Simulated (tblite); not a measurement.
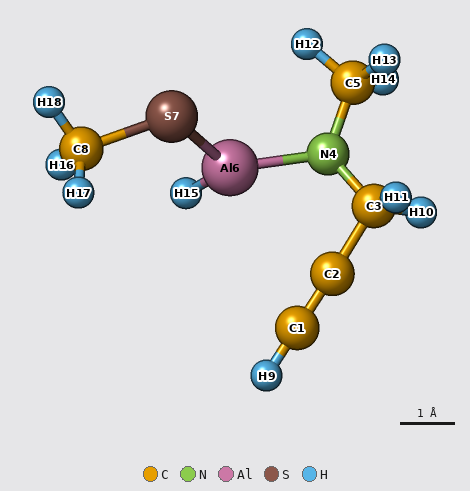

**Figure 1.** The input geometry (ball-and-stick view, seen at a tilt; atoms are numbered from 1 in the order of the input). Sticks mark near contacts. Bond lengths as drawn: Al–H 1.60 Å, Al–N 1.86 Å, Al–S 2.25 Å, C–C 1.21 to 1.48 Å, C–H 1.06 to 1.13 Å, C–N 1.40 to 1.42 Å and C–S 1.81 Å.

**C5H10AlNS: geometry relaxation (part 1 of 2)**

- system: C5H10AlNS, SMILES C#CC[N](C)[AlH][S]C
- method: GFN2-xTB geometry optimisation, gas phase (tblite 0.8.0)

It belongs to a series of runs on one base structure; here: H on C replaced by ethynyl.

**The input**
```
{"job": {"kind": "relax", "xc": "GFN2-xTB", "basis": "xTB"}, "charge": 0, "multiplicity": 1}
C     -0.958200     2.828400     0.056100
C     -1.504800     1.760400     0.182000
C     -2.131400     0.428000     0.371100
N     -1.348700    -0.480400    -0.355700
C     -1.703000    -1.852100    -0.367600
Al     0.437700    -0.048200    -0.630000
S      2.021900    -0.830300     0.764100
C      3.646600    -0.066700     0.554400
H     -0.479500     3.767500    -0.051700
H     -3.163500     0.440600    -0.058800
H     -2.248700     0.272000     1.456200
H     -0.844900    -2.496400    -0.718900
H     -2.013400    -2.303000     0.598100
H     -2.484300    -2.002000    -1.145600
H      0.849100     0.450200    -2.092000
H      3.717100     0.222000    -0.512700
H      3.808100     0.782100     1.237600
H      4.391100    -0.865700     0.701600
```

The first line tells a small driver script what to run in tblite; the rest is the geometry in Å.

Machine: 1 CPU thread, shared host.

Launch command:
```bash
OMP_NUM_THREADS=1 python <driver script> task.json out
```

**Output**
```
step      E/eV     max force
  0    -625.51076    3.225
  1    -625.74860    1.214
  2    -625.81627    0.771
  3    -625.83257    2.542
  4    -625.88164    0.547
  5    -625.89625    0.418
  6    -625.90767    0.258
  7    -625.91424    0.246
  8    -625.92698    0.318
  9    -625.93669    0.319
 10    -625.94589    0.253
 11    -625.95319    0.220
 12    -625.96059    0.209
 13    -625.96782    0.216
 14    -625.97490    0.239
 15    -625.98082    0.164
 16    -625.98552    0.143
 17    -625.98959    0.131
 18    -625.99353    0.136
 19    -625.99733    0.148
 20    -626.00056    0.133
 21    -626.00333    0.150
 22    -626.00646    0.202
 23    -626.01114    0.240
 24    -626.01867    0.265
 25    -626.02879    0.270
 26    -626.03863    0.209
 27    -626.04513    0.176
 28    -626.04910    0.173
 29    -626.05286    0.135
 30    -626.05628    0.178
 31    -626.05872    0.151
 32    -626.06033    0.080
 33    -626.06172    0.102
 34    -626.06353    0.150
 35    -626.06598    0.165
 36    -626.06884    0.141
 37    -626.07184    0.157
 38    -626.07537    0.161
 39    -626.08033    0.237
 40    -626.08639    0.286
 41    -626.09197    0.240
 42    -626.09689    0.205
 43    -626.10073    0.140
 44    -626.10411    0.175
 45    -626.10793    0.201
 46    -626.11200    0.140
 47    -626.11520    0.147
 48    -626.11901    0.141
 49    -626.12364    0.203
 50    -626.12745    0.168
 51    -626.13006    0.104
 52    -626.13139    0.064
 53    -626.13231    0.079
 54    -626.13305    0.096
 55    -626.13391    0.078
 56    -626.13440    0.053
 57    -626.13481    0.049
 58    -626.13528    0.062
 59    -626.13597    0.086
 60    -626.13671    0.076
 61    -626.13728    0.048
 62    -626.13764    0.044
 63    -626.13797    0.059
 64    -626.13840    0.069
 65    -626.13894    0.062
 66    -626.13957    0.064
 67    -626.14023    0.076
 68    -626.14089    0.069
 69    -626.14153    0.057
 70    -626.14209    0.061
 71    -626.14262    0.065
 72    -626.14313    0.053
 73    -626.14365    0.060
 74    -626.14428    0.055
 75    -626.14503    0.068
 76    -626.14584    0.077
 77    -626.14646    0.066
 78    -626.14693    0.044
 79    -626.14729    0.052
 80    -626.14774    0.051
 81    -626.14805    0.042
 82    -626.14829    0.034
 83    -626.14849    0.041
 84    -626.14875    0.057
 85    -626.14906    0.051
 86    -626.14932    0.036
 87    -626.14951    0.035
 88    -626.14972    0.041
 89    -626.15002    0.049
 90    -626.15045    0.050
 91    -626.15090    0.041
 92    -626.15123    0.043
 93    -626.15150    0.038
 94    -626.15178    0.044
 95    -626.15214    0.039
 96    -626.15260    0.053
 97    -626.15306    0.063
 98    -626.15346    0.065
 99    -626.15379    0.045
100    -626.15408    0.051
101    -626.15440    0.055
102    -626.15480    0.046
103    -626.15527    0.088
104    -626.15562    0.050
105    -626.15600    0.073
106    -626.15635    0.071
107    -626.15695    0.093
108    -626.15720    0.040
109    -626.15745    0.055
110    -626.15760    0.031
111    -626.15771    0.027
112    -626.15782    0.022
113    -626.15790    0.025
114    -626.15794    0.020
115    -626.15799    0.015
116    -626.15803    0.013
117    -626.15807    0.011
118    -626.15809    0.018
119    -626.15811    0.012
120    -626.15813    0.012
121    -626.15817    0.013
122    -626.15821    0.014
123    -626.15825    0.015
124    -626.15830    0.016
125    -626.15835    0.027
126    -626.15842    0.038
127    -626.15852    0.042
128    -626.15863    0.034
129    -626.15872    0.021
130    -626.15879    0.015
131    -626.15884    0.018
132    -626.15888    0.015
133    -626.15890    0.008
```

**Trajectory as extended XYZ (Å, eV, eV/Å), 12 of the 134 frames kept, from step=0 to step=133**
```
18
Properties=species:S:1:pos:R:3:forces:R:3 step=0 energy=-625.51076
C    -0.9582    2.8284    0.0561    0.0160  -0.3380   0.0160
C    -1.5048    1.7604    0.1820   -0.1370  -0.2760   0.1850
C    -2.1314    0.4280    0.3711   -1.3770   1.8300   0.0010
N    -1.3487   -0.4804   -0.3557    3.2210  -0.1310  -0.1030
C    -1.7030   -1.8521   -0.3676   -0.3610  -1.8270  -0.7580
Al    0.4377   -0.0482   -0.6300   -0.0990   0.0080  -0.4700
S     2.0219   -0.8303    0.7641   -0.9430  -0.0560   0.1990
C     3.6466   -0.0667    0.5544    0.7390   0.0820  -0.9380
H    -0.4795    3.7675   -0.0517   -0.2180  -0.2710   0.0110
H    -3.1635    0.4406   -0.0588    0.1340   0.2190   0.1820
H    -2.2487    0.2720    1.4562    0.1700  -0.2580   0.0150
H    -0.8449   -2.4964   -0.7189   -0.4570   0.7340   0.2900
H    -2.0134   -2.3030    0.5981   -0.0780   0.4530  -0.3260
H    -2.4843   -2.0020   -1.1456   -0.1220  -0.1950   0.5390
H     0.8491    0.4502   -2.0920   -0.1770  -0.1390   0.6850
H     3.7171    0.2220   -0.5127    0.1150   0.2340   0.6370
H     3.8081    0.7821    1.2376   -0.1320  -0.4890  -0.3810
H     4.3911   -0.8657    0.7016   -0.2940   0.4200   0.2170
18
Properties=species:S:1:pos:R:3:forces:R:3 step=12 energy=-625.96059
C    -0.9142    2.7656    0.0501    0.0530   0.1410  -0.0050
C    -1.5102    1.7378    0.2161   -0.0230  -0.1870   0.0910
C    -2.1104    0.4292    0.3576    0.0620  -0.1280  -0.1040
N    -1.1831   -0.5256   -0.2525    0.0410  -0.0290   0.1420
C    -1.7113   -1.8741   -0.3611    0.0000   0.1050  -0.0400
Al    0.4961   -0.0421   -0.6643   -0.0210   0.0330   0.0940
S     1.9551   -0.7547    0.8272   -0.0290   0.0590  -0.1170
C     3.6303   -0.0666    0.4893   -0.1200  -0.0360   0.0720
H    -0.5133    3.7298   -0.0558    0.0650   0.0180  -0.0180
H    -3.0796    0.4123   -0.1637   -0.0300   0.0030   0.0490
H    -2.2721    0.2031    1.4268   -0.0570   0.0350  -0.1520
H    -0.8984   -2.5029   -0.7255   -0.0780  -0.1190   0.0560
H    -2.0678   -2.2542    0.6030    0.0520  -0.0040  -0.0330
H    -2.5349   -1.9183   -1.0805   -0.1030  -0.0270  -0.0130
H     0.8699    0.5086   -2.0338    0.0580   0.0680  -0.0170
H     3.7476    0.2812   -0.5337   -0.1320  -0.0420   0.0270
H     3.7603    0.7477    1.1912    0.1860   0.0660  -0.0190
H     4.3270   -0.8705    0.6981    0.0760   0.0440  -0.0130
18
Properties=species:S:1:pos:R:3:forces:R:3 step=24 energy=-626.01867
C    -0.8793    2.7349    0.0622    0.0450  -0.0940   0.0050
C    -1.4335    1.6780    0.2186    0.0930   0.1150   0.0070
C    -2.0784    0.3840    0.3131   -0.0310   0.1980  -0.0230
N    -1.1411   -0.5979   -0.2280   -0.0810  -0.0830   0.0050
C    -1.7561   -1.9077   -0.3405   -0.0390  -0.1260  -0.1020
Al    0.5096    0.0308   -0.6187   -0.2160  -0.1220   0.0940
S     1.9364   -0.6429    0.9132    0.1440   0.0390   0.0990
C     3.6219   -0.0384    0.4829    0.0020   0.0470  -0.0220
H    -0.4513    3.6910   -0.0425   -0.0210  -0.0660   0.0330
H    -3.0133    0.4243   -0.2766    0.0790  -0.0980   0.0850
H    -2.3369    0.1685    1.3661    0.0050  -0.0020  -0.1680
H    -1.0212   -2.6110   -0.7328    0.0120   0.0150   0.0820
H    -2.1199   -2.2777    0.6306    0.0950   0.1010  -0.1270
H    -2.6066   -1.8912   -1.0388    0.0260   0.0400   0.0800
H     0.9322    0.6439   -1.9545    0.0040   0.0360   0.0280
H     3.6373    0.2807   -0.5587    0.0690  -0.0150   0.0980
H     3.8661    0.7908    1.1445   -0.0300  -0.0630  -0.1000
H     4.3253   -0.8539    0.6482   -0.1560   0.0790  -0.0740
18
Properties=species:S:1:pos:R:3:forces:R:3 step=36 energy=-626.06884
C    -0.7551    2.6669    0.0946   -0.0080  -0.0120   0.0120
C    -1.3448    1.6216    0.1790   -0.0420   0.0450   0.0390
C    -2.0591    0.3638    0.2251    0.0080  -0.0300  -0.0070
N    -1.1460   -0.6760   -0.2577   -0.0460  -0.0130   0.0270
C    -1.8159   -1.9605   -0.3402    0.0030  -0.0310  -0.0140
Al    0.5072    0.0133   -0.4702   -0.0630   0.0690  -0.1050
S     1.9603   -0.4573    1.1101   -0.0090   0.0090   0.1370
C     3.5943    0.0333    0.4374    0.0000  -0.0060   0.0070
H    -0.3200    3.6213    0.0345    0.0560  -0.0020   0.0250
H    -2.9538    0.4367   -0.4150    0.0200  -0.0140   0.0170
H    -2.3911    0.1577    1.2562   -0.0150   0.0290  -0.0580
H    -1.1333   -2.7093   -0.7318    0.1250  -0.0060   0.0150
H    -2.1636   -2.2882    0.6459   -0.0250  -0.0070   0.0100
H    -2.6827   -1.9155   -1.0104   -0.0370   0.0670  -0.0130
H     0.9572    0.7489   -1.7390    0.0300  -0.1000  -0.0030
H     3.5151    0.3304   -0.6056   -0.0350  -0.0150  -0.0200
H     3.9860    0.8529    1.0310   -0.0410   0.0140   0.0130
H     4.2364   -0.8337    0.5444    0.0780   0.0030  -0.0820
18
Properties=species:S:1:pos:R:3:forces:R:3 step=48 energy=-626.11901
C    -0.6062    2.5625    0.1814    0.0330   0.0150   0.0120
C    -1.3519    1.6168    0.1634   -0.0720  -0.0380   0.1040
C    -2.0975    0.3759    0.1577    0.0350  -0.0090  -0.0100
N    -1.1394   -0.6698   -0.1994    0.0370  -0.0920  -0.0210
C    -1.7988   -1.9523   -0.3366   -0.0570  -0.0750   0.0200
Al    0.5329   -0.0096   -0.3076    0.0070  -0.0020   0.0910
S     1.9895   -0.2671    1.3443   -0.1040  -0.0440  -0.0850
C     3.4958    0.1077    0.3737    0.0100   0.0150   0.0010
H    -0.0775    3.4726    0.2158   -0.0210  -0.0370  -0.0240
H    -2.9207    0.4077   -0.5716    0.0080   0.1300  -0.0290
H    -2.5353    0.1915    1.1507   -0.0270   0.0670   0.0160
H    -1.0912   -2.6982   -0.6925    0.0370   0.0410   0.0080
H    -2.2139   -2.2930    0.6177   -0.0020  -0.0250   0.0810
H    -2.6303   -1.8864   -1.0485    0.0270  -0.0090  -0.0900
H     1.0667    0.5037   -1.6475    0.0580  -0.0120  -0.0330
H     3.2175    0.4064   -0.6378    0.0610   0.0300  -0.0190
H     4.0190    0.9089    0.8813    0.0360   0.0950  -0.0280
H     4.1325   -0.7710    0.3438   -0.0650  -0.0510   0.0040
18
Properties=species:S:1:pos:R:3:forces:R:3 step=60 energy=-626.13671
C    -0.5679    2.5316    0.2196    0.0200  -0.0030  -0.0180
C    -1.3489    1.6143    0.2252   -0.0060  -0.0280   0.0060
C    -2.1183    0.3909    0.1635   -0.0210  -0.0070  -0.0140
N    -1.1590   -0.6639   -0.1730    0.0060  -0.0160   0.0090
C    -1.7925   -1.9595   -0.3319    0.0010  -0.0120   0.0030
Al    0.5212   -0.0196   -0.3007   -0.0330  -0.0150   0.0670
S     1.9793   -0.2401    1.3453   -0.0170   0.0060  -0.0290
C     3.4748    0.1338    0.3540   -0.0060   0.0030   0.0210
H    -0.0258    3.4329    0.2414    0.0140   0.0080   0.0290
H    -2.9013    0.4839   -0.6060    0.0110  -0.0090  -0.0020
H    -2.6130    0.2051    1.1296    0.0130  -0.0110  -0.0160
H    -1.0403   -2.6809   -0.6466   -0.0060   0.0100   0.0050
H    -2.2390   -2.3128    0.6055   -0.0170   0.0470   0.0000
H    -2.5811   -1.9206   -1.0943    0.0220  -0.0010   0.0050
H     1.1067    0.4007   -1.6530   -0.0140   0.0200  -0.0470
H     3.1917    0.4358   -0.6559    0.0250   0.0060  -0.0080
H     4.0150    0.9346    0.8490   -0.0030  -0.0070  -0.0140
H     4.0897   -0.7598    0.3167    0.0100   0.0090   0.0030
```

Timing: the GFN2-xTB geometry optimisation behind this (18 atoms in its input) needed 0.96 s of wall time on one thread of Intel Xeon 6975P-C, with a peak memory of 0.18 GiB. The machine was shared with other jobs, which can slow a run.
